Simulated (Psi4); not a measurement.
# wB97M-V/def2-SVP run of CBrCl3 (bromotrichloromethane)

What is the energy change on altering one bond length of CBrCl3 (bromotrichloromethane) at wB97M-V/def2-SVP? 

The results are computed with Psi4 1.11.

3 further runs of the same task are left out: 1 that didn't finish, 2 set aside as unsound or not needed. Runs told in other sessions of the task aren't counted.

**1. Starting point**

CBrCl3 has 5 atoms, charge 0, and is taken as a singlet. As SMILES, `ClC(Cl)(Cl)Br`. The shape is that of a PBE0-D4/def2-TZVP optimisation.

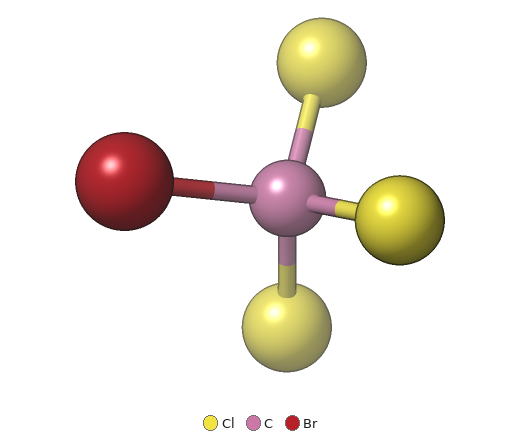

The structure, seen from a chosen angle (chlorine yellow, carbon pink, bromine red).

**2. The energy at wB97M-V/def2-SVP**

Contents of input.json:

```json
{
  "schema_name": "qcschema_input",
  "schema_version": 1,
  "molecule": {
    "schema_name": "qcschema_molecule",
    "schema_version": 2,
    "symbols": ["Cl", "C", "Cl", "Cl", "Br"],
    "geometry": [0.35341658, -0.93497979, 3.19777565, -0.04643057, -0.05958306, 0.01606267, -3.20353932, 0.83773449, -0.51016936, 0.73376176, -2.61917931, -1.95607441, 2.16279155, 2.77604547, -0.74759455],
    "molecular_charge": 0,
    "molecular_multiplicity": 1,
    "fix_symmetry": "c1"
  },
  "driver": "energy",
  "model": {
    "method": "wb97m-v",
    "basis": "def2-SVP"
  },
  "keywords": {
    "reference": "rks",
    "puream": true,
    "e_convergence": 1e-09,
    "d_convergence": 1e-08,
    "scf_type": "pk",
    "dft_radial_points": 99,
    "dft_spherical_points": 590
  }
}
```

On the command line:

```sh
$ psi4 --qcschema input.json -n 1 --memory 2200MB
```

stdout:

```text
[...]
  Running in c1 symmetry.
[...]
  Nuclear repulsion =  621.286900244032950
[...]
  Multiplicity = 1
[...]
  Nalpha       = 46
  Nbeta        = 46
[...]
    Number of basis functions: 100
[...]
   @RKS iter   1: -3991.48498484228003   -1.04429e+00   1.34258e-02 ADIIS/DIIS
[...]
   @RKS iter  11: -3991.84466994646846   -2.09184e-11   9.70292e-09 DIIS
[...]
    Orbital Energies [Eh]
    ---------------------
    Doubly Occupied:
       1A   -483.473194     2A   -101.873277     3A   -101.873273
       4A   -101.873217     5A    -62.806924     6A    -56.512422
       7A    -56.508483     8A    -56.508483     9A    -10.578475
      10A     -9.675184    11A     -9.675181    12A     -9.675148
      13A     -8.914930    14A     -7.387991    15A     -7.387988
      16A     -7.387964    17A     -7.377125    18A     -7.377122
      19A     -7.377119    20A     -7.377109    21A     -7.377106
      22A     -7.377104    23A     -6.706749    24A     -6.691339
      25A     -6.691339    26A     -2.787284    27A     -2.782973
      28A     -2.782973    29A     -2.771036    30A     -2.771036
      31A     -1.096112    32A     -0.974522    33A     -0.974519
      34A     -0.925906    35A     -0.729679    36A     -0.600609
[...]
  @RKS Final Energy: -3991.84466994646846
   => Energetics <=
    Nuclear Repulsion Energy =            621.2869002440329496
    One-Electron Energy =               -6777.3404216160515716
    Two-Electron Energy =                2306.2661525119228827
    DFT Exchange-Correlation Energy =    -142.4323052445204496
    Empirical Dispersion Energy =           0.0000000000000000
    VV10 Nonlocal Energy =                  0.3750041581481018
    Total Energy =                      -3991.8446699464684571
[...]
 Multipole Moments:
 ------------------------------------------------------------------------------------
     Multipole            Electronic (a.u.)      Nuclear  (a.u.)        Total (a.u.)
 ------------------------------------------------------------------------------------
 L = 1.  Multiply by 2.5417464519 to convert [e a0] to [Debye]
 Dipole X            :          5.7251574           -5.7169253            0.0082321
 Dipole Y            :          7.3485127           -7.3379256            0.0105871
 Dipole Z            :         -1.9789703            1.9761202           -0.0028500
 Magnitude           :                                                    0.0137104
[...]
```

The result, in JSON:

```text
{
 "driver": "energy",
 "model": {
  "method": "wb97m-v",
  "basis": "def2-SVP"
 },
 "success": true,
 "return_result": -3991.8446699464685,
 "properties": {
  "calcinfo_nbasis": 100,
  "calcinfo_nmo": 100,
  "calcinfo_nalpha": 46,
  "calcinfo_nbeta": 46,
  "calcinfo_natom": 5,
  "nuclear_repulsion_energy": 621.286900244033,
  "return_energy": -3991.8446699464685,
  "scf_one_electron_energy": -6777.340421616052,
  "scf_two_electron_energy": 2306.266152511923,
  "scf_vv10_energy": 0.3750041581481018,
  "scf_xc_energy": -142.43230524452045,
  "scf_dipole_moment": [0.008232096849086545, 0.010587052234662941, -0.002850042771337158],
  "scf_total_energy": -3991.8446699464685,
  "scf_iterations": 11
 }
}
```

It took 77 s on 1 thread of AMD EPYC 7R43 (Zen 3), shared host; peak memory 1.2 GiB.

**3. The distorted shape**

Contents of calc.inp:

```
memory 2200 mb

molecule m {
  Cl     0.688194    -0.637214     1.775727
  C      0.476604    -0.173974     0.092037
  Cl    -1.695240     0.443310    -0.269970
  Cl     0.889464    -1.528454    -0.951573
  Br     1.645674     1.326576    -0.312073
  units angstrom
  symmetry c1
}

set basis def2-SVP
set puream true
set e_convergence 1e-09
set d_convergence 1e-08
set scf_type pk
set dft_radial_points 99
set dft_spherical_points 590

e, wfn = energy('wb97m-v', return_wfn=True)
print_variables()
```

On the command line:

```sh
$ psi4 -i calc.inp -o calc.out -n 1
```

calc.out:

```text
[...]
  Running in c1 symmetry.
[...]
  Nuclear repulsion =  586.862808725791638
[...]
  Multiplicity = 1
[...]
  Nalpha       = 46
  Nbeta        = 46
[...]
    Number of basis functions: 100
[...]
   @RKS iter   1: -3991.39107594608504   -1.40858e+00   1.35915e-02 ADIIS/DIIS
[...]
   @RKS iter  13: -3991.79681783508067   -8.64020e-12   5.19424e-09 DIIS
[...]
    Orbital Energies [Eh]
    ---------------------
    Doubly Occupied:
       1A   -483.490702     2A   -101.894021     3A   -101.893981
       4A   -101.838757     5A    -62.824146     6A    -56.529754
       7A    -56.525756     8A    -56.525604     9A    -10.601838
      10A     -9.694912    11A     -9.694888    12A     -9.634693
      13A     -8.931964    14A     -7.407780    15A     -7.407763
      16A     -7.397192    17A     -7.397185    18A     -7.396625
      19A     -7.396612    20A     -7.348218    21A     -7.337048
      22A     -7.337036    23A     -6.724026    24A     -6.708467
      25A     -6.707955    26A     -2.804452    27A     -2.800229
      28A     -2.799851    29A     -2.787798    30A     -2.787792
      31A     -1.080187    32A     -0.986964    33A     -0.940598
      34A     -0.900112    35A     -0.737192    36A     -0.597752
[...]
  @RKS Final Energy: -3991.79681783508067
   => Energetics <=
    Nuclear Repulsion Energy =            586.8628087257916377
    One-Electron Energy =               -6708.1955398271547892
    Two-Electron Energy =                2271.4785953787200015
    DFT Exchange-Correlation Energy =    -142.3195020043623344
    Empirical Dispersion Energy =           0.0000000000000000
    VV10 Nonlocal Energy =                  0.3768198919249828
    Total Energy =                      -3991.7968178350806738
[...]
 Multipole Moments:
 ------------------------------------------------------------------------------------
     Multipole            Electronic (a.u.)      Nuclear  (a.u.)        Total (a.u.)
 ------------------------------------------------------------------------------------
 L = 1.  Multiply by 2.5417464519 to convert [e a0] to [Debye]
 Dipole X            :          7.0378127           -6.2580608            0.7797520
 Dipole Y            :          7.0111633           -7.1841237           -0.1729604
 Dipole Z            :         -1.7718449            1.8859223            0.1140774
 Magnitude           :                                                    0.8068098
[...]
```

Run time: 1.8 min. Hardware: 1 thread of AMD EPYC 7R43 (Zen 3), shared host; peak memory 1.1 GiB.

**4. What came out**

Level: wB97M-V/def2-SVP.

```
                                                          quantity           value
                                         first shape: total energy  -3991.84467 Eh
                                        first shape: dipole moment          0.03 D
                                          first shape: HOMO energy       -10.69 eV
                                          first shape: LUMO energy         0.82 eV
                                        first shape: HOMO–LUMO gap        11.51 eV
                                     distorted shape: total energy  -3991.79682 Eh
                                    distorted shape: dipole moment          2.05 D
                                      distorted shape: HOMO energy       -10.72 eV
                                      distorted shape: LUMO energy        -1.60 eV
                                    distorted shape: HOMO–LUMO gap         9.12 eV
energy change with the C2–Cl3 bond stretched from 1.759 to 2.287 Å        1.302 eV
```

**Reading.** With the C2–Cl3 bond stretched from 1.759 to 2.287 Å the energy rises by 1.30 eV (126 kJ/mol). The first shape isn't relaxed at this level, so the change isn't measured from a minimum.
